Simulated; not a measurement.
# Dielectric response of LiF (001) films, part 4 of 4

How well do thin rocksalt LiF (001) films screen a perpendicular field?

Plane-wave DFT, r2SCAN, built-in PAW.

So far. Step 17 (Response with the atoms relaxed, 10 atoms, units 5): The induced dipole is that of a conductor 9.26 Å thick. Step 18 (Relaxation, 16 atoms, units 8): The gap is 7.72 eV, with the valence edge 8.09 eV and the conduction edge 0.37 eV under the upper vacuum level.

### Step 20. The relaxed film, single point, 16 atoms, units 8

The next thickness, treated alike, so that differences show the interior and the faces cancel.

Input file input.yaml:

```yaml
crystal:
  lattice:
    - [2.84964033, 0.0, 0.0]
    - [0.0, 2.84964033, 0.0]
    - [0.0, 0.0, 32.105]
  atoms:
    - { symbol: Li, position: [0.5, 0.5, 0.2852781825] }
    - { symbol: F, position: [0.0, 0.0, 0.283377044] }
    - { symbol: Li, position: [0.0, 0.0, 0.3453973806] }
    - { symbol: F, position: [0.5, 0.5, 0.3457748281] }
    - { symbol: Li, position: [0.5, 0.5, 0.407435654] }
    - { symbol: F, position: [0.0, 0.0, 0.4073701682] }
    - { symbol: Li, position: [0.0, 0.0, 0.4691190073] }
    - { symbol: F, position: [0.5, 0.5, 0.4691336121] }
    - { symbol: Li, position: [0.5, 0.5, 0.5308809929] }
    - { symbol: F, position: [0.0, 0.0, 0.5308663881] }
    - { symbol: Li, position: [0.0, 0.0, 0.592564346] }
    - { symbol: F, position: [0.5, 0.5, 0.5926298319] }
    - { symbol: Li, position: [0.5, 0.5, 0.6546026193] }
    - { symbol: F, position: [0.0, 0.0, 0.6542251718] }
    - { symbol: Li, position: [0.0, 0.0, 0.7147218174] }
    - { symbol: F, position: [0.5, 0.5, 0.7166229558] }
kpoints:
  mp_grid: { grid: [10, 10, 1] }
hamiltonian:
  xc: r2scan
scf:
  occupations: { method: fixed }
  convergence: { dr2_threshold: 1.0e-09 }
efield:
  axis: 3
  dipole_correction: true
  ramp_position: 0.97
  ramp_width: 0.06
output:
  eigenvalues: true
  dos: { projected: true, e_range: [-7, 7] }
  write_potential: true
  write_density: true
  volumetric_format: npy
checkpoint:
  write: end8.run
  compress: false
  write_wavefunctions: false
```

Command:

```console
dft run input.yaml --threads 4 --pin off --max-ram 12288MiB --backend cpu --events-out ev --progress --plain --runs-dir out
```

Numbers of over 12 decimals in the logs are rounded to 6 here.

The program printed:

```text
[...]
Crystal: 16 atoms, lattice volume = 260.707 Å³
Basis set: ecut = 500 eV, 6669 PW (Γ), exchange–correlation on 96×96×960 points (64 copies of the dense FFT grid, shifted against one another)
Bands: 56, of which v1, the nominal top of the filled ones, is band 40 counted from 1 (39 counted from 0)
Symmetry: 8 space group operations
k-points: 21 of 100
[...]
k-point 1: bands = [... 36 lower, -3.9653, -3.9359, -3.8954, -3.8760, 4.0957, 4.1234, 4.7796, 5.4636, ... 12 higher]
  k-point 2: bands = [... 36 lower, -3.9952, -3.9943, -3.8698, -3.8614, 4.6270, 4.6519, 5.3271, 6.0073, ... 12 higher]
  k-point 20: bands = [... 36 lower, -4.7977, -4.7977, -4.2091, -4.2091, 11.5496, 11.5496, 12.1378, 12.1378, ... 12 higher]
[key lines of the parts left out:]
SCF converged after 11 iterations
Free energy (F): -8146.184807 eV
Fermi energy:    -3.804748 eV
Dipole field:    D = 0.000000 V/Å  (p = 0.000000 e·Å, saw-weighted, corrected)
Work function:   Φ+ = 8.0880 eV   Φ− = 8.0880 eV
```

It took 32 s on 4 threads of Arm Neoverse V1, shared host; peak memory 1.3 GiB; 2.1 min of CPU time.

Running mean over 2.015 Å of the planar mean; the ramp of the sawtooth is left out. The electron's electrostatic potential energy less the highest filled level by z:

| z (Å) | electron's electrostatic potential energy less the highest filled level (eV) |
| --- | --- |
| 5.0 | 8.09 |
| 7.5 | 7.67 |
| 10.0 | 1.02 |
| 12.5 | 1.15 |
| 15.0 | 1.25 |
| 17.5 | 1.19 |
| 20.0 | 1.07 |
| 22.5 | 1.20 |
| 25.0 | 7.99 |
| 27.5 | 8.09 |

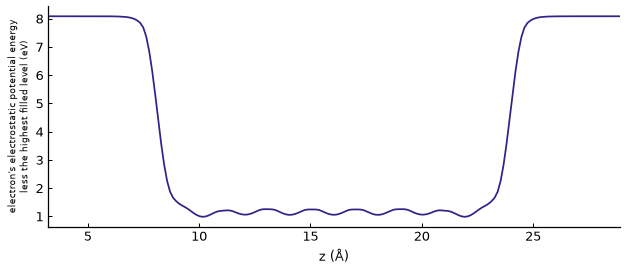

Electron's electrostatic potential energy less the highest filled level, plotted against z.

The gap is 7.72 eV, with the valence edge 8.09 eV and the conduction edge 0.37 eV under the upper vacuum level.

### Step 21. Atoms held, 16 atoms, units 8, field 0.05 V/Å

input.yaml, as its differences from that of step 20:

```diff
@@ -28,3 +28,3 @@
   occupations: { method: fixed }
-  convergence: { dr2_threshold: 1.0e-09 }
+  convergence: { dr2_threshold: 1.0e-10 }
 efield:
@@ -34,5 +34,4 @@
   ramp_width: 0.06
+  amplitude: 0.05
 output:
-  eigenvalues: true
-  dos: { projected: true, e_range: [-7, 7] }
   write_potential: true
@@ -40,5 +39 @@
   volumetric_format: npy
-checkpoint:
-  write: end8.run
-  compress: false
-  write_wavefunctions: false
```

The program printed:

```text
[...]
Crystal: 16 atoms, lattice volume = 260.707 Å³
Basis set: ecut = 500 eV, 6669 PW (Γ), exchange–correlation on 96×96×960 points (64 copies of the dense FFT grid, shifted against one another)
Bands: 56, of which v1, the nominal top of the filled ones, is band 40 counted from 1 (39 counted from 0)
Symmetry: 8 space group operations
k-points: 21 of 100
[...]
k-point 0: bands = [... 36 lower, -3.9657, -3.9384, -3.7474, -3.7474, 3.6430, 4.2023, 4.4524, 5.3762, ... 12 higher]
  k-point 1: bands = [... 36 lower, -3.9613, -3.9388, -3.8316, -3.7365, 3.8234, 4.3823, 4.6356, 5.5603, ... 12 higher]
  k-point 2: bands = [... 36 lower, -4.0218, -3.9558, -3.8954, -3.7077, 4.3555, 4.9114, 5.1804, 6.1052, ... 12 higher]
  k-point 20: bands = [... 36 lower, -4.7649, -4.7588, -4.3834, -4.0347, 11.3230, 11.7753, 11.9930, 11.9930, ... 12 higher]
[key lines of the parts left out:]
SCF converged after 12 iterations
Free energy (F): -8146.185267 eV
Fermi energy:    -3.630087 eV
Dipole field:    D = 0.012771 V/Å  (p = 0.018400 e·Å, saw-weighted, corrected)
```

It took 33 s on 4 threads; peak memory 1.3 GiB.

The dipole is 0.0184 e·Å, and the gap on the mesh 7.273 eV.

### Step 22. Single point, 16 atoms, units 8, field -0.05 V/Å

input.yaml, as its differences from that of step 21:

```diff
@@ -34,3 +34,3 @@
   ramp_width: 0.06
-  amplitude: 0.05
+  amplitude: -0.05
 output:
```

The program printed:

```text
[...]
Crystal: 16 atoms, lattice volume = 260.707 Å³
Basis set: ecut = 500 eV, 6669 PW (Γ), exchange–correlation on 96×96×960 points (64 copies of the dense FFT grid, shifted against one another)
Bands: 56, of which v1, the nominal top of the filled ones, is band 40 counted from 1 (39 counted from 0)
Symmetry: 8 space group operations
k-points: 21 of 100
[...]
k-point 0: bands = [... 36 lower, -3.9657, -3.9384, -3.7474, -3.7474, 3.6430, 4.2023, 4.4524, 5.3762, ... 12 higher]
  k-point 1: bands = [... 36 lower, -3.9613, -3.9388, -3.8316, -3.7365, 3.8234, 4.3823, 4.6356, 5.5603, ... 12 higher]
  k-point 2: bands = [... 36 lower, -4.0218, -3.9558, -3.8954, -3.7077, 4.3555, 4.9114, 5.1804, 6.1052, ... 12 higher]
  k-point 20: bands = [... 36 lower, -4.7649, -4.7588, -4.3834, -4.0347, 11.3230, 11.7753, 11.9930, 11.9930, ... 12 higher]
[key lines of the parts left out:]
SCF converged after 12 iterations
Free energy (F): -8146.185267 eV
Fermi energy:    -3.630087 eV
Dipole field:    D = -0.012771 V/Å  (p = -0.018400 e·Å, saw-weighted, corrected)
```

It took 33 s on 4 threads; peak memory 1.3 GiB; 2.2 min of CPU time.

The dipole is -0.0184 e·Å, and the gap on the mesh 7.273 eV.

### Step 23. Response with the atoms held, 16 atoms, units 8

This step: plane-wave DFT, r2SCAN, built-in PAW; response to a field along the normal, atoms held.

Local field over the applied field, running mean. From the potentials at -0.05 and 0.05 V/Å; running mean over 2.015 Å, taken twice. Table of local field over applied field by z:

| z (Å) | local field over applied field |
| --- | --- |
| 6 | 0.990 |
| 8 | 0.723 |
| 10 | 0.490 |
| 12 | 0.505 |
| 14 | 0.504 |
| 16 | 0.504 |
| 18 | 0.504 |
| 20 | 0.505 |
| 22 | 0.490 |
| 24 | 0.699 |
| 26 | 0.987 |

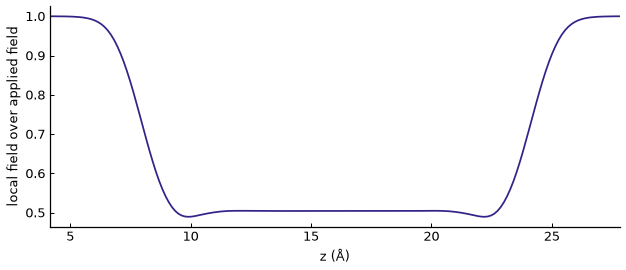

Local field over applied field, plotted against z.

The induced dipole is that of a conductor 8.20 Å thick.

### Step 24. Field on, atoms free, 16 atoms, units 8, field 0.05 V/Å

This step: plane-wave DFT, r2SCAN, built-in PAW.

The same pair of relaxations in the field for this thickness.

input.yaml, as its differences from that of step 22:

```diff
@@ -34,3 +34,6 @@
   ramp_width: 0.06
-  amplitude: -0.05
+  amplitude: 0.05
+relax:
+  f_tol: 0.0006
+  max_steps: 70
 output:
```

The program printed:

```text
[...]
Crystal: 16 atoms, lattice volume = 260.707 Å³
Basis set: ecut = 500 eV, 6669 PW (Γ), exchange–correlation on 96×96×960 points (64 copies of the dense FFT grid, shifted against one another)
Bands: 56, of which v1, the nominal top of the filled ones, is band 40 counted from 1 (39 counted from 0)
Symmetry: 8 space group operations
k-points: 21 of 100
[...]
- { symbol: Li, position: [0, 0.0, 0.469167] }
    - { symbol: F, position: [0.5, 0.5, 0.469085] }
    - { symbol: Li, position: [0.5, 0.5, 0.530934] }
    - { symbol: F, position: [0, 0.0, 0.530821] }
    - { symbol: Li, position: [0, 0.0, 0.592623] }
    - { symbol: F, position: [0.5, 0.5, 0.592590] }
    - { symbol: Li, position: [0.5, 0.5, 0.654654] }
    - { symbol: F, position: [0, 0.0, 0.654195] }
    - { symbol: Li, position: [0, 0.0, 0.714791] }
    - { symbol: F, position: [0.5, 0.5, 0.716558] }
[key lines of the parts left out:]
SCF converged after 4 iterations
Free energy (F): -8146.185617 eV
Fermi energy:    -3.763466 eV
Dipole field:    D = 0.022475 V/Å  (p = 0.032381 e·Å, saw-weighted, corrected)
```

Elapsed: 79 s, on 4 threads; peak memory 1.3 GiB.

The relaxation took 4 steps and lowered the energy by 3.5e-4 eV; the largest force on the free atoms ends at 3.9e-4 eV/Å.

The dipole is 0.0324 e·Å, and the gap on the mesh 7.559 eV.

### Step 25. Field on, atoms free, 16 atoms, units 8, field -0.05 V/Å

The opposite sign, again from the field-free geometry; the difference of the two cancels what relaxes without a field.

input.yaml, as its differences from that of step 24:

```diff
@@ -34,3 +34,3 @@
   ramp_width: 0.06
-  amplitude: 0.05
+  amplitude: -0.05
 relax:
```

The program printed:

```text
[...]
Crystal: 16 atoms, lattice volume = 260.707 Å³
Basis set: ecut = 500 eV, 6669 PW (Γ), exchange–correlation on 96×96×960 points (64 copies of the dense FFT grid, shifted against one another)
Bands: 56, of which v1, the nominal top of the filled ones, is band 40 counted from 1 (39 counted from 0)
Symmetry: 8 space group operations
k-points: 21 of 100
[...]
- { symbol: Li, position: [0, 0.0, 0.469066] }
    - { symbol: F, position: [0.5, 0.5, 0.469179] }
    - { symbol: Li, position: [0.5, 0.5, 0.530833] }
    - { symbol: F, position: [0, 0.0, 0.530915] }
    - { symbol: Li, position: [0, 0.0, 0.592519] }
    - { symbol: F, position: [0.5, 0.5, 0.592686] }
    - { symbol: Li, position: [0.5, 0.5, 0.654560] }
    - { symbol: F, position: [0, 0.0, 0.654281] }
    - { symbol: Li, position: [0, 0.0, 0.714673] }
    - { symbol: F, position: [0.5, 0.5, 0.716701] }
[key lines of the parts left out:]
SCF converged after 4 iterations
Free energy (F): -8146.185617 eV
Fermi energy:    -3.763466 eV
Dipole field:    D = -0.022475 V/Å  (p = -0.032381 e·Å, saw-weighted, corrected)
```

Wall time 78 s (4 threads); peak memory 1.3 GiB; 5 min of CPU time.

The relaxation took 4 steps and lowered the energy by 3.5e-4 eV; the largest force on the free atoms ends at 3.9e-4 eV/Å.

The dipole is -0.0324 e·Å, and the gap on the mesh 7.559 eV.

### Step 26. Response with the atoms relaxed, 16 atoms, units 8

This step: plane-wave DFT, r2SCAN, built-in PAW; response to a field along the normal, atoms relaxed.

Local field over the applied field, running mean. From the potentials at -0.05 and 0.05 V/Å; running mean over 2.015 Å, taken twice. The local field over applied field by z:

| z (Å) | local field over applied field |
| --- | --- |
| 5.0 | 0.999 |
| 7.5 | 0.700 |
| 10.0 | 0.0711 |
| 12.5 | 0.139 |
| 15.0 | 0.131 |
| 17.5 | 0.129 |
| 20.0 | 0.143 |
| 22.5 | 0.0900 |
| 25.0 | 0.803 |
| 27.5 | 1.000 |

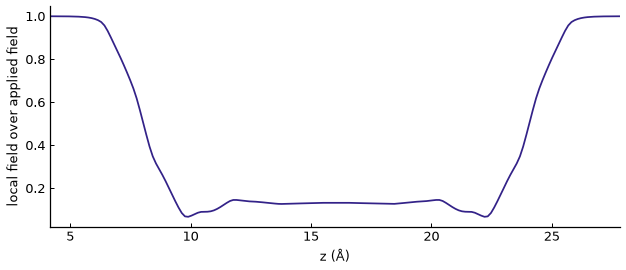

Local field over applied field, plotted against z.

The induced dipole is that of a conductor 14.43 Å thick.

### Step 27. Electronic ε from the series

This step: plane-wave DFT, r2SCAN, built-in PAW; permittivity from the thickness series, atoms held.

Each added layer adds t(1 − 1/ε) to the dipole term, so the slope against thickness gives ε without a choice of where the film ends.

This step gave:

- slope: 0.4956
- intercept of the fit: 1.307 Å
- ε of the interior: 1.983

Equivalent conductor thickness against distance between the outer atoms:

| distance between the outer atoms (Å) | equivalent conductor thickness (Å) |
| --- | --- |
| 4.00 | 3.29 |
| 7.96 | 5.25 |
| 13.91 | 8.2 |

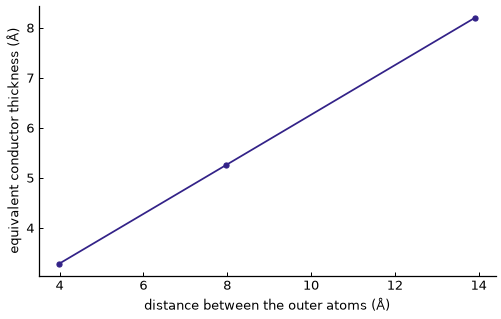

Equivalent conductor thickness against distance between the outer atoms.

By hand, from the thinnest and the thickest film: slope = (8.200 − 3.288) / (13.909 − 3.998) = 0.496, so ε = 1/(1 − 0.496) = 1.98.

### Step 28. Static ε from the series

This step: plane-wave DFT, r2SCAN, built-in PAW; permittivity from the thickness series, atoms relaxed.

The same fit for the relaxed films. The nearer its slope lies to 1, the more ε hangs on small errors.

This step gave:

| Quantity | Value |
| --- | --- |
| slope | 0.8669 |
| intercept of the fit | 2.369 Å |
| ε of the interior | 7.515 |

The equivalent conductor thickness by distance between the outer atoms:

| distance between the outer atoms (Å) | equivalent conductor thickness (Å) |
| --- | --- |
| 4.00 | 5.84 |
| 7.96 | 9.26 |
| 13.91 | 14.4 |

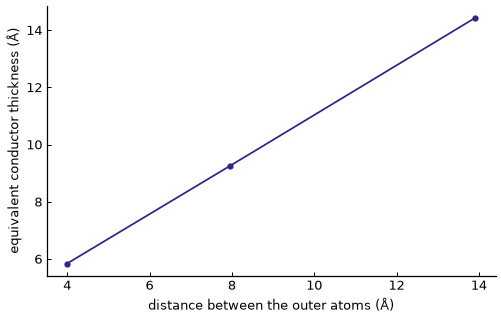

Equivalent conductor thickness against distance between the outer atoms.

By hand, from the thinnest and the thickest film: slope = (14.431 − 5.840) / (13.910 − 3.998) = 0.867, so ε = 1/(1 − 0.867) = 7.50. One nm of such a film has the capacitance of 3.9/7.50 = 0.52 nm of SiO₂ (its equivalent oxide thickness).

### Step 29. The same run with other settings

This step: plane-wave DFT, r2SCAN, built-in PAW, but for the change named below.

System of this step: LiF (001), 3 units. The cell holds 6 atoms: 3 Li and 3 F. Cell: a = 2.850 Å, b = 2.850 Å, c = 22.030 Å, α = 90.0°, β = 90.0°, γ = 90.0°. It derives from LiF (rocksalt LiF). Vacuum lies along c.

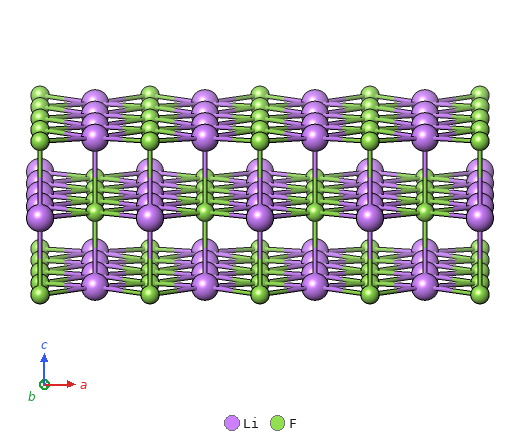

The cell of this step (lithium purple, fluorine green). 4×4×1 cells are drawn. Some periodic images of atoms are drawn too.

A run with a changed input: it repeats the earlier run at 0.05 V/Å, 3 units with magnetization to spin_polarized: true and accuracy to medium.

input.yaml, the sections that differ from step 25:

```yaml
crystal:
  lattice:
    - [2.84964033, 0.0, 0.0]
    - [0.0, 2.84964033, 0.0]
    - [0.0, 0.0, 22.03]
  atoms:
    - { symbol: Li, position: [0.5, 0.5, 0.4119179558], spin: 1.0 }
    - { symbol: F, position: [0.0, 0.0, 0.4092691628], spin: 2.0 }
    - { symbol: Li, position: [0.0, 0.0, 0.5000000012], spin: 3.0 }
    - { symbol: F, position: [0.5, 0.5, 0.4999999989], spin: 2.0 }
    - { symbol: Li, position: [0.5, 0.5, 0.5880820451], spin: 1.0 }
    - { symbol: F, position: [0.0, 0.0, 0.5907308362], spin: 3.0 }
efield:
  axis: 3
  dipole_correction: true
  ramp_position: 0.97
  ramp_width: 0.06
  amplitude: 0.05
magnetization:
  spin_polarized: true
accuracy: medium
# kpoints, hamiltonian, scf, output: as in step 25
# relax: removed
```

The program printed:

```text
Error: inconsistent input (scf.occupations.method, magnetization): a σ = 0 step fill (method: fixed, or a smearing width below the step floor) with no hard lock on the total moment puts the same N_el/2 bands in each spin channel, which gives a total moment of zero, but the starting moments sum to +12.0000 μB; make the starting moments (crystal.atoms[].spin / magnetization.per_species / magnetization.initial_magnetization) sum to zero, or set magnetization.spin_locking.lock_magnetization: hard with an even integer magnetization.initial_magnetization, or use a smearing method with a finite width, such as fermi_dirac
```

It took 0.08 s on 4 threads; peak memory 0.074 GiB.

The input was rejected at the start.

The program's message: “Error: inconsistent input (scf.occupations.method, magnetization): a σ = 0 step fill (method: fixed, or a smearing width below the step floor) with no hard lock on the total moment puts the same N_el/ …”

### Step 30. A changed input

This step: plane-wave DFT, r2SCAN, built-in PAW.

Another changed input: it repeats the earlier run at 0.05 V/Å, 3 units with kpoints.mp_grid.grid from [10, 10, 1] to [7, 7, 1].

input.yaml, the sections that differ from step 29:

```yaml
crystal:
  lattice:
    - [2.84964033, 0.0, 0.0]
    - [0.0, 2.84964033, 0.0]
    - [0.0, 0.0, 22.03]
  atoms:
    - { symbol: Li, position: [0.5, 0.5, 0.4119179558] }
    - { symbol: F, position: [0.0, 0.0, 0.4092691628] }
    - { symbol: Li, position: [0.0, 0.0, 0.5000000012] }
    - { symbol: F, position: [0.5, 0.5, 0.4999999989] }
    - { symbol: Li, position: [0.5, 0.5, 0.5880820451] }
    - { symbol: F, position: [0.0, 0.0, 0.5907308362] }
kpoints:
  mp_grid: { grid: [7, 7, 1] }
# hamiltonian, scf, efield, output: as in step 29
# magnetization: removed
# accuracy: removed
```

The program printed:

```text
[...]
Crystal: 6 atoms, lattice volume = 178.894 Å³
Basis set: ecut = 500 eV, 4561 PW (Γ), exchange–correlation on 96×96×648 points (64 copies of the dense FFT grid, shifted against one another)
Bands: 21, of which v1, the nominal top of the filled ones, is band 15 counted from 1 (14 counted from 0)
Symmetry: 8 space group operations
k-points: 10 of 49
[...]
SCF iter   1: F=—  HF=-3054.397724 eV  |F-HF|=—  |Δ(HF+E_count)|=         —  Δρ=4.82e-3  dr2=3.96e-2  dr2_τ=9.93e-2  ethr=1.77e-3  p=0.000 e·Å  D=4.80e-8 V/Å  ΔV_dip=-0.00 eV  dr2_dipole=8.24e-5  V_vac-E_F(+/−)=8.87/7.87 eV  ⟨swp⟩=4.9  Hψ=896  notcnv=0  defer=37
[...]
SCF iter  10: F=-3054.532166 eV  HF=-3054.532166 eV  |F-HF|=9.09e-12  |Δ(HF+E_count)|=  2.05e-11  Δρ=1.65e-8  dr2=1.98e-13  dr2_τ=5.34e-14  ethr=1.00e-12  p=0.007 e·Å  D=7.46e-3 V/Å  ΔV_dip=-0.16 eV  dr2_dipole=2.06e-17  V_vac-E_F(+/−)=8.43/7.59 eV  ⟨swp⟩=2.8  Hψ=618  notcnv=0
SCF 1 converged in 10 iterations: F = -3054.532166 eV  dr2 = 1.98e-13
[...]
SCF converged after 10 iterations
[...]
Free energy (F): -3054.532166 eV
[...]
Internal energy: -3054.532166 eV  (E = F + TS)
E sigma→0 (E₀):  -3054.532166 eV
Fermi energy:    -5.696787 eV
Dipole field:    D = 0.007463 V/Å  (p = 0.007378 e·Å, saw-weighted, corrected)
Work function:   not extracted (applied field tilts the vacuum); planar V_es + V_field profile in the machine report
[...]
--- Band table (eV; the first three rows and the last of 10) ---
  k-point 0: bands = [... 11 lower, -6.0174, -6.0174, -5.7924, -5.7924, 1.8148, 2.1377, 2.5752, 3.4410, ... 2 higher]
  k-point 1: bands = [... 11 lower, -6.0793, -5.9689, -5.9068, -5.7719, 2.1824, 2.4993, 2.9527, 3.8052, ... 2 higher]
  k-point 2: bands = [... 11 lower, -6.1793, -6.0136, -5.8625, -5.7312, 3.2500, 3.5502, 4.0664, 4.8814, ... 2 higher]
  k-point 9: bands = [... 11 lower, -6.9295, -6.8834, -6.2433, -6.0606, 8.1234, 8.3693, 9.2394, 9.6477, ... 2 higher]
```

Elapsed: 4.5 s, on 4 threads; peak memory 0.69 GiB; 17 s of CPU time.

| quantity | this run | earlier run | difference |
| --- | --- | --- | --- |
| dipole along the normal (e·Å) | 0.007378 | 0.007378 | -1.2e-7 |
| gap on the k-mesh (eV) | 7.512 | 7.504 | 0.0073 |

Nothing in the table moves by 0.01 in its unit (for the dipole 0.5 % and 5e-5 e·Å). The run took 10 SCF cycles against 8.

The change did no harm here.

### Step 31. What came out

```yaml
electronic_eps_from_the_thickness_series: 1.98
static_eps_from_the_thickness_series: 7.51
local_electronic_eps_middle_of_8_units: 1.98
```

**Reading.** The films give an electronic ε of 1.98 and a static ε of 7.51. The slope of the series and the field inside the thickest film give 1.98 and 1.98, in agreement. Ions raise ε from 1.98 to 7.51. The in-plane lattice constants are held at typed bulk values. Semilocal functionals tend to overestimate the electronic ε a little.

[Logs are printed without paths, hosts, clocks, repeated set-up lines and the standing remarks that a program may print on its own settings, such as how far it seeks lower states.]

[Hosts, paths, dates, database ids (printed as entryN), source tags and the programs' standing remarks are cut or masked in the printed files.]

[Maps of the electrostatic potential energy from the program leave out the sawtooth potential of an applied field or a dipole correction, so their vacuum need not be flat; planar profiles and work functions include it.]
